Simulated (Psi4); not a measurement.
**HF/STO-3G run of CH2BrCl (bromochloromethane)**

Aim: the energy change on altering one bond length of CH2BrCl (bromochloromethane) at HF/STO-3G, from 2 runs. 

The results are computed with Psi4 1.11.

3 further runs of the same task are left out: 3 that didn't finish.

## Step 1: The system as given

CH2BrCl: 5 atoms, total charge 0, spin state singlet. As SMILES, `ClCBr`. Geometry: relaxed at PBE0-D4/def2-TZVP.

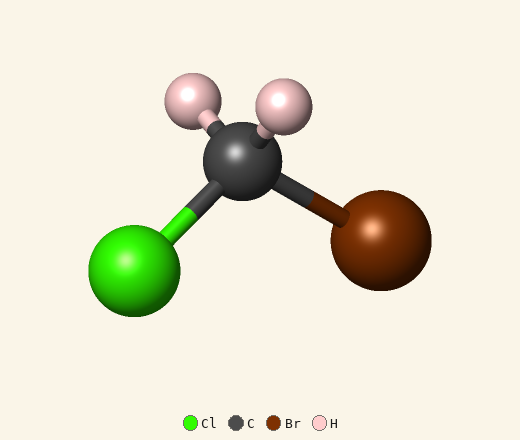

Viewed from a chosen angle; chlorine green, carbon dark grey, bromine brown, hydrogen pink.

## Step 2: Energy and forces at HF/STO-3G

ch2brcl.py

```python
import psi4

psi4.set_memory('1600 MB')
psi4.set_num_threads(1)
psi4.set_output_file('run.log', False)

geom = psi4.geometry("""
Cl
C 1 1.755341
Br 2 1.929891 1 113.29318
H 2 1.084727 1 108.80528 3 -119.00371
H 2 1.084727 4 111.76733 1 120.17593
units angstrom
symmetry c1
no_reorient
no_com
""")

psi4.set_options({
    'puream': True,
    'e_convergence': 1e-09,
    'd_convergence': 1e-08,
    'scf_type': 'pk',
})

result, w = psi4.gradient('hf/STO-3G', return_wfn=True)
psi4.oeprop(w, 'WIBERG_LOWDIN_INDICES', 'MULLIKEN_CHARGES', 'MAYER_INDICES')
print('gradient / Eh bohr^-1')
print(result.np.round(6))
print(f'energy = {w.energy():.10f} Eh')
```

On the command line:

```
$ python ch2brcl.py
```

run.log:

```text
[...]
  Running in c1 symmetry.
[...]
  Nuclear repulsion =  219.356414648704771
[...]
  Multiplicity = 1
[...]
  Nalpha       = 30
  Nbeta        = 30
[...]
    Number of basis functions: 34
[...]
   @RHF iter   1: -3037.65444169977945   -2.21155e+00   1.23910e-02 ADIIS/DIIS
[...]
   @RHF iter   9: -3037.80416357606100   -5.91172e-12   5.96816e-09 DIIS
[...]
    Orbital Energies [Eh]
    ---------------------
    Doubly Occupied:
       1A   -484.496950     2A   -103.717357     3A    -63.222923
       4A    -57.773163     5A    -57.770685     6A    -57.770642
       7A    -11.164399     8A    -10.399341     9A     -9.168309
      10A     -7.843633    11A     -7.837787    12A     -7.837677
      13A     -6.920291    14A     -6.906879    15A     -6.906666
      16A     -2.277478    17A     -2.272611    18A     -2.272406
      19A     -2.258789    20A     -2.258788    21A     -1.106587
      22A     -0.938163    23A     -0.800151    24A     -0.638761
      25A     -0.543037    26A     -0.491122    27A     -0.405019
      28A     -0.387221    29A     -0.333727    30A     -0.333297
[...]
  @RHF Final Energy: -3037.80416357606100
   => Energetics <=
    Nuclear Repulsion Energy =            219.3564146487047708
    One-Electron Energy =               -4680.2134355810521811
    Two-Electron Energy =                1423.0528573562860402
    Total Energy =                      -3037.8041635760610006
[...]
 Multipole Moments:
 ------------------------------------------------------------------------------------
     Multipole            Electronic (a.u.)      Nuclear  (a.u.)        Total (a.u.)
 ------------------------------------------------------------------------------------
 L = 1.  Multiply by 2.5417464519 to convert [e a0] to [Debye]
 Dipole X            :          0.0000039           -0.0000042           -0.0000003
 Dipole Y            :         -7.2895352            7.7620852            0.4725500
 Dipole Z            :          4.7985626           -4.1945851            0.6039775
 Magnitude           :                                                    0.7668718
[...]
  -Total Gradient:
     Atom            X                  Y                   Z
    ------   -----------------  -----------------  -----------------
       1       -0.000000241327    -0.002537088773     0.036758555157
       2        0.000000580529     0.025157794099    -0.036888868887
       3       -0.000000177935    -0.006180879066     0.002676469017
       4        0.001567841653    -0.008220020340    -0.001273200367
       5       -0.001568002920    -0.008219805658    -0.001272955229
[...]
  Mulliken Charges: (a.u.)
   Center  Symbol    Alpha    Beta     Spin     Total
       1    CL     8.56339  8.56339  0.00000 -0.12679
       2     C     3.06224  3.06224  0.00000 -0.12448
       3    BR    17.49272 17.49272  0.00000  0.01455
       4     H     0.44082  0.44082  0.00000  0.11836
       5     H     0.44082  0.44082  0.00000  0.11836
   Total alpha = 30.00000, Total beta = 30.00000, Total charge =  0.00000
  Mayer Bond Indices:
[...]
```

On the terminal:

```text
gradient / Eh bohr^-1
[[-0.0000e+00 -2.5370e-03  3.6759e-02]
 [ 1.0000e-06  2.5158e-02 -3.6889e-02]
 [-0.0000e+00 -6.1810e-03  2.6760e-03]
 [ 1.5680e-03 -8.2200e-03 -1.2730e-03]
 [-1.5680e-03 -8.2200e-03 -1.2730e-03]]
energy = -3037.8041635761 Eh
```

Wall time 2.1 s (1 thread of Intel Xeon Platinum 8488C (Sapphire Rapids), shared host); peak memory 0.2 GiB.

## Step 3: The distorted shape, same level

input.json

```json
{
 "schema_name": "qcschema_input",
 "schema_version": 1,
 "molecule": {
  "schema_name": "qcschema_molecule",
  "schema_version": 2,
  "symbols": ["Cl", "C", "Br", "H", "H"],
  "geometry": [-6.02737785, 1.776832, -1.86887489, -2.97426073, 1.57026603, -3.14912654, 2.48017105, -1.1378041, 2.07490039, -2.37400813, 3.44168071, -3.73165352, -3.00521445, 0.25758668, -4.72321171],
  "molecular_charge": 0,
  "molecular_multiplicity": 1,
  "fix_symmetry": "c1",
  "fix_com": true,
  "fix_orientation": true
 },
 "driver": "gradient",
 "model": {
  "method": "scf",
  "basis": "STO-3G"
 },
 "keywords": {
  "puream": true,
  "e_convergence": 1e-09,
  "d_convergence": 1e-08,
  "scf_type": "pk",
  "scf_properties": ["WIBERG_LOWDIN_INDICES", "MAYER_INDICES", "LOWDIN_CHARGES"]
 }
}
```

On the command line:

```
$ psi4 --qcschema input.json -n 1 --memory 1600MB
```

stdout:

```text
[...]
  Running in c1 symmetry.
[...]
  Nuclear repulsion =  139.259441007859607
[...]
  Multiplicity = 1
[...]
  Nalpha       = 30
  Nbeta        = 30
[...]
    Number of basis functions: 34
[...]
   @RHF iter   1: -3037.23879950540777   -2.14056e+00   1.24778e-02 ADIIS/DIIS
[...]
   @RHF iter  36: -3037.50318346863151   -1.81899e-12   3.28115e-09 DIIS
[...]
    Orbital Energies [Eh]
    ---------------------
    Doubly Occupied:
       1A   -484.376609     2A   -103.779699     3A    -63.106611
       4A    -57.656559     5A    -57.654336     6A    -57.654336
       7A    -11.166643     8A    -10.457206     9A     -9.060824
      10A     -7.901178    11A     -7.896289    12A     -7.895389
      13A     -6.811470    14A     -6.800505    15A     -6.800502
      16A     -2.167350    17A     -2.163565    18A     -2.163564
      19A     -2.152156    20A     -2.152156    21A     -1.118883
      22A     -0.876486    23A     -0.763891    24A     -0.641284
      25A     -0.551491    26A     -0.475091    27A     -0.439403
      28A     -0.272484    29A     -0.272456    30A     -0.184689
[...]
  @RHF Final Energy: -3037.50318346863151
   => Energetics <=
    Nuclear Repulsion Energy =            139.2594410078596070
    One-Electron Energy =               -4522.6990400042104739
    Two-Electron Energy =                1345.9364155277187365
    Total Energy =                      -3037.5031834686315051
[...]
 Multipole Moments:
 ------------------------------------------------------------------------------------
     Multipole            Electronic (a.u.)      Nuclear  (a.u.)        Total (a.u.)
 ------------------------------------------------------------------------------------
 L = 1.  Multiply by 2.5417464519 to convert [e a0] to [Debye]
 Dipole X            :         38.2231074          -38.8842237           -0.6611162
 Dipole Y            :         -2.9522412            3.5038641            0.5516229
 Dipole Z            :        -14.8515476           13.5010160           -1.3505315
 Magnitude           :                                                    1.6016548
[...]
  -Total Gradient:
     Atom            X                  Y                   Z
    ------   -----------------  -----------------  -----------------
       1       -0.001289578937     0.003791017142    -0.011352074705
       2        0.019531836036    -0.006301693576     0.007799576474
       3        0.011607428545    -0.005644307415     0.010736065033
       4       -0.017688155750    -0.009861215544    -0.007932528609
       5       -0.012161530283     0.018016199585     0.000748961292
[...]
```

The result, in JSON:

```text
{
 "driver": "gradient",
 "model": {
  "method": "scf",
  "basis": "STO-3G"
 },
 "success": true,
 "return_result": [-0.0012895789370848676, 0.0037910171421735167, -0.011352074705315976, 0.019531836035749456, -0.006301693576371975, 0.007799576473786873, 0.011607428545455, -0.005644307414573583, 0.010736065033384718, -0.0176881557502733, -0.009861215543661372, -0.00793252860939793, -0.012161530282809183, 0.018016199584940884, 0.0007489612916538047],
 "properties": {
  "calcinfo_nbasis": 34,
  "calcinfo_nmo": 34,
  "calcinfo_nalpha": 30,
  "calcinfo_nbeta": 30,
  "calcinfo_natom": 5,
  "nuclear_repulsion_energy": 139.2594410078596,
  "return_energy": -3037.5031834686315,
  "return_gradient": [-0.0012895789370848676, 0.0037910171421735167, -0.011352074705315976, 0.019531836035749456, -0.006301693576371975, 0.007799576473786873, 0.011607428545455, -0.005644307414573583, 0.010736065033384718, -0.0176881557502733, -0.009861215543661372, -0.00793252860939793, -0.012161530282809183, 0.018016199584940884, 0.0007489612916538047],
  "scf_one_electron_energy": -4522.6990400042105,
  "scf_two_electron_energy": 1345.9364155277187,
  "scf_dipole_moment": [-0.661116243083022, 0.5516229108598569, -1.3505315371913955],
  "scf_total_energy": -3037.5031834686315,
  "scf_total_gradient": [-0.0012895789370848676, 0.0037910171421735167, -0.011352074705315976, 0.019531836035749456, -0.006301693576371975, 0.007799576473786873, 0.011607428545455, -0.005644307414573583, 0.010736065033384718, -0.0176881557502733, -0.009861215543661372, -0.00793252860939793, -0.012161530282809183, 0.018016199584940884, 0.0007489612916538047],
  "scf_iterations": 36
 }
}
```

Wall time 2.1 s (1 thread of Intel Xeon Platinum 8488C (Sapphire Rapids), shared host); peak memory 0.2 GiB.

## Step 4: Summary of results

At HF/STO-3G:

| quantity | value |
| --- | --- |
| first shape: total energy | -3037.80416 Eh |
| first shape: dipole moment | 1.95 D |
| first shape: HOMO energy | -9.07 eV |
| first shape: LUMO energy | 8.33 eV |
| first shape: HOMO–LUMO gap | 17.40 eV |
| first shape: largest force on an atom | 2.296 eV/Å |
| distorted shape: total energy | -3037.50318 Eh |
| distorted shape: dipole moment | 4.07 D |
| distorted shape: HOMO energy | -5.03 eV |
| distorted shape: LUMO energy | -1.27 eV |
| distorted shape: HOMO–LUMO gap | 3.76 eV |
| distorted shape: largest force on an atom | 1.129 eV/Å |
| energy change with the C2–Br3 bond stretched from 1.930 to 4.246 Å | 8.190 eV |

One bond (distorted shape) is far stretched, which a spin-restricted single reference describes badly; a broken-symmetry solution may lie lower. With the C2–Br3 bond stretched from 1.930 to 4.246 Å the energy rises by 8.19 eV (189 kcal/mol). The first shape isn't relaxed at this level, so the change isn't measured from a minimum. A restricted reference can't describe the breaking bond well at this length. The minimal basis adds a large error of its own. The largest force (first shape) is 2.30 eV/Å: the shape isn't a stationary point for this species at this level.
